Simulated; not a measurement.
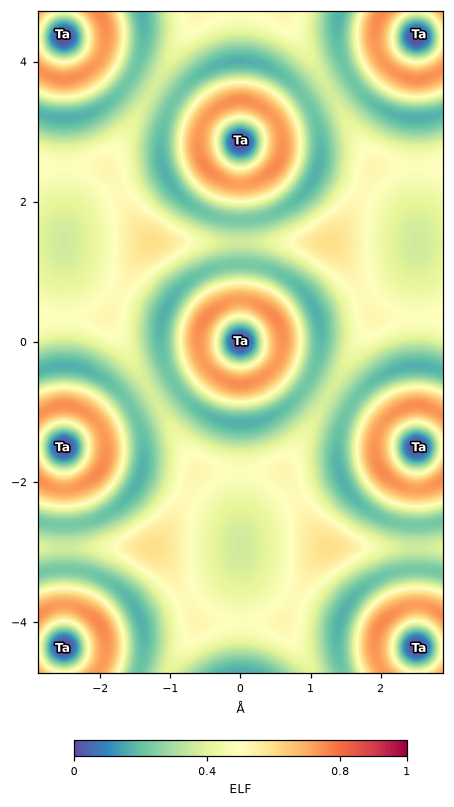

The picture shows: Ta$_{2}$Si. ELF on the (110) plane of the conventional cell.

Space group I4/mcm; a generated structure, not necessarily the stable one.

Computed with an electronic-structure code, DFT PBE, scalar-relativistic, plane waves, PAW.

In a PAW calculation such maps are meaningful between the atoms, not at the nuclei.

> What do the fields say about this system?

The plane passes through Ta nuclei. Ta–Ta (2.86 Å): the ELF is about 0.35 at the midpoint. Ta–Ta (2.96 Å): the ELF is about 0.35 at the midpoint. The features right at Ta lie inside the PAW spheres, where the map follows smoothed inner orbitals and isn't to be read closely.

Time and hardware: the PBE single point behind this needed 3.3 min on one thread of Intel Xeon at 2.5 GHz (Skylake/Cascade Lake). Shared host; development build.
